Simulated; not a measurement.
# ZrB₂/ScN/MgB₂, plane by plane

A film of ScN between ZrB₂ and MgB₂, with empty space beyond the electrodes. The picture shows the structure after relaxing the atoms with PBE.

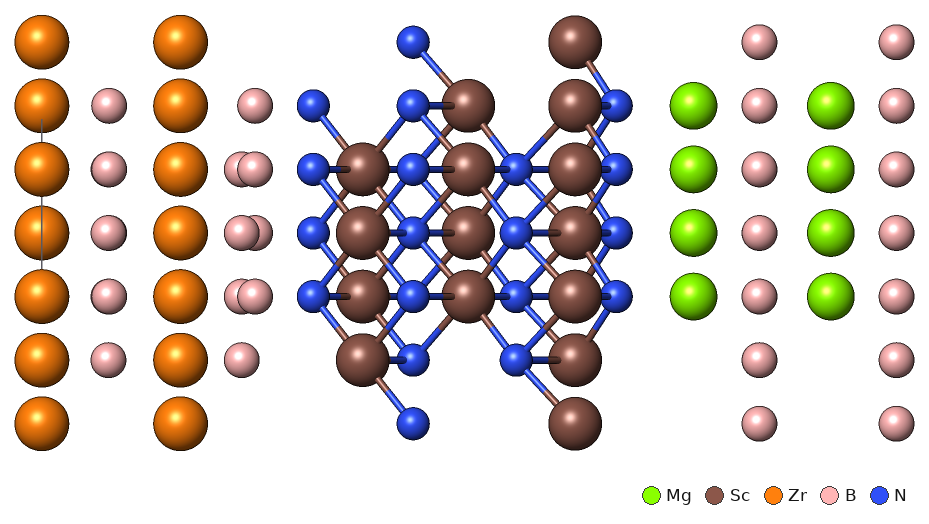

ScN has the rock-salt structure here. Left to right the picture shows four planes of ZrB₂, seven planes that each hold Sc or N, and four planes of MgB₂. From its first to its last plane the ScN film measures 7.57 Å. Next to it the electrodes' nearest planes stand 1.62 Å away on the left and 1.93 Å on the right. To share one net in the plane, the materials are stretched (+) or compressed (−) along the interface: ScN by −0.5 % and MgB₂ by +3.6 %.

| plane | atoms | distance to the next (Å) |
| --- | --- | --- |
| 1 | 1 Zr | 1.67 |
| 2 | 2 B | 1.79 |
| 3 | 1 Zr | 1.70 |
| 4 | 2 B | 1.62 |
| 5 | 1 N | 1.24 |
| 6 | 1 Sc | 1.26 |
| 7 | 1 N | 1.38 |
| 8 | 1 Sc | 1.20 |
| 9 | 1 N | 1.47 |
| 10 | 1 Sc | 1.03 |
| 11 | 1 N | 1.93 |
| 12 | 1 Mg | 1.65 |
| 13 | 2 B | 1.78 |
| 14 | 1 Mg | 1.64 |
| 15 | 2 B |  |

The run (relaxation of atoms, PBE, Mg2Zr2Sc3B8N4, 19 atoms, k-mesh 8×8×1, cutoff 420 eV) took 44 s on 4 threads of Arm Neoverse V1, shared host.
